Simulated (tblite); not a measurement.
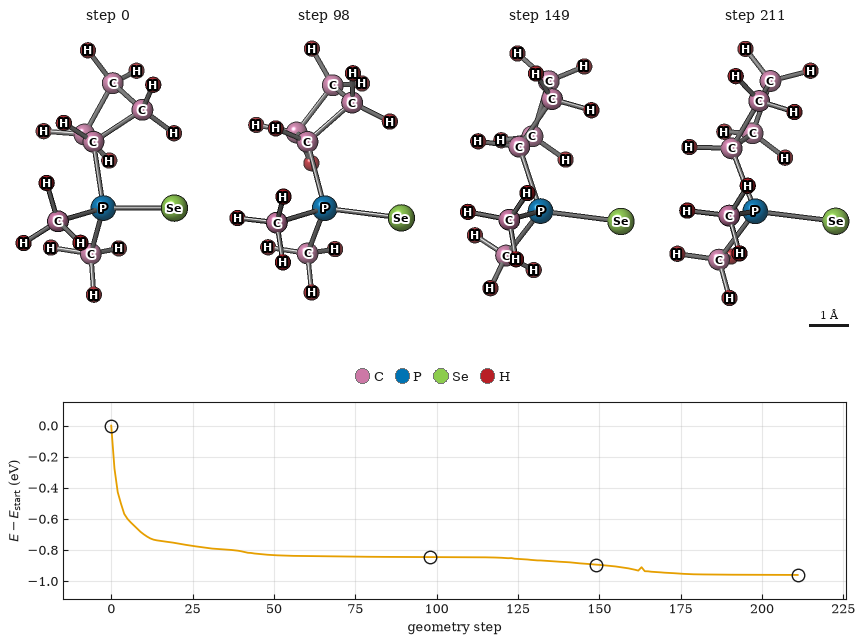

Frames of a relaxation of C6H13PSe, marked on the history of the run. The picture is a ball-and-stick view, seen from a free direction.

All numbers below come from GFN2-xTB geometry optimisation, gas phase (tblite 0.8.0). 

Question: What happens along the run?

Answer: An H atom moves most after the best rigid fit: 1.72 Å. Largest moves by element: H 1.72 Å, Se 1.26 Å, C 0.94 Å, P 0.28 Å. Some distances before and after: P–Se 2.010 → 2.093 Å, C–P 1.798 → 1.845 Å, C–H 1.126 → 1.088 Å, C–P 1.809 → 1.833 Å. Among the angles between lasting bonds that change: Se–P–C 104.1° → 114.9°, C–P–C 113.1° → 104.5°, H–C–H 116.6° → 109.2°. Among other motions, torsion angles change about C–P by about 65°, C–P by about 35°, C–C by about 20°. After 211 geometry steps the energy has fallen by 0.960 eV. From step 0 to 98: H atoms move most (0.75 Å), energy −0.845 eV. From step 98 to 149: an H atom moves most (1.07 Å), energy −0.048 eV. From step 149 to 211: an H atom moves most (0.91 Å), energy −0.067 eV.
